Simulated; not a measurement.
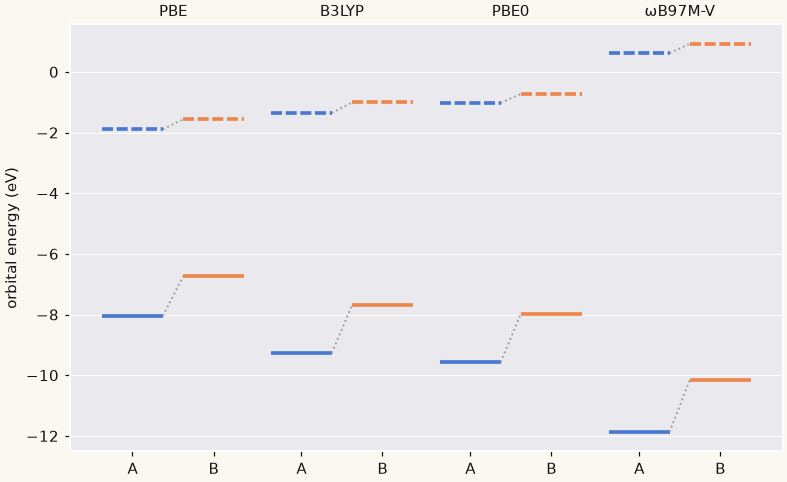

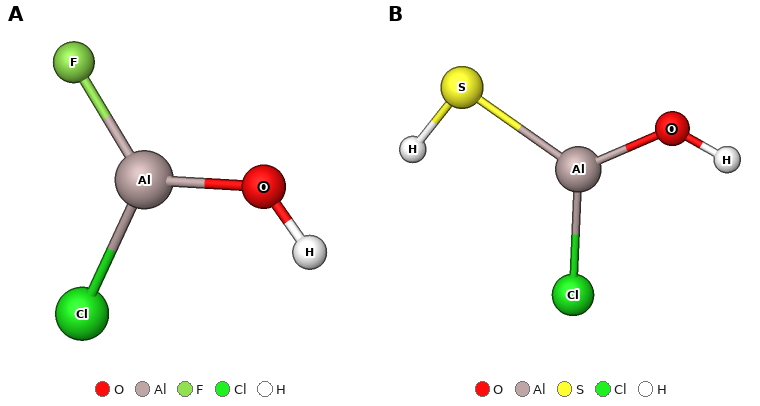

One change: A, AlHOClF (SMILES [OH][Al]([F])[Cl]), becomes B, AlH₂SOCl (SMILES [OH][Al]([SH])[Cl]). F on Al is replaced by SH. HOMO (solid) and LUMO (dashed) computed in def2-TZVPP at PBE0-D4/def2-TZVP geometries, both minima by their frequencies, gas phase. Empty levels above zero depend strongly on the basis.

**What does the change do to HOMO and LUMO?**

PBE: the HOMO rises by 1.31 eV, the LUMO rises by 0.33 eV, and the separation goes from 6.16 to 5.17 eV. B3LYP: the HOMO rises by 1.57 eV, the LUMO rises by 0.35 eV, and the separation goes from 7.91 to 6.69 eV. PBE0: the HOMO rises by 1.60 eV, the LUMO rises by 0.30 eV, and the separation goes from 8.55 to 7.25 eV. ωB97M-V: the HOMO rises by 1.72 eV, the LUMO rises by 0.30 eV, and the separation goes from 12.50 to 11.08 eV.

**Do the functionals agree on the effect?**

They agree on the direction for both levels; the HOMO shift lies between 1.31 and 1.72 eV and the LUMO shift between 0.30 and 0.35 eV, while the separations themselves differ by up to 6.3 eV between functionals.
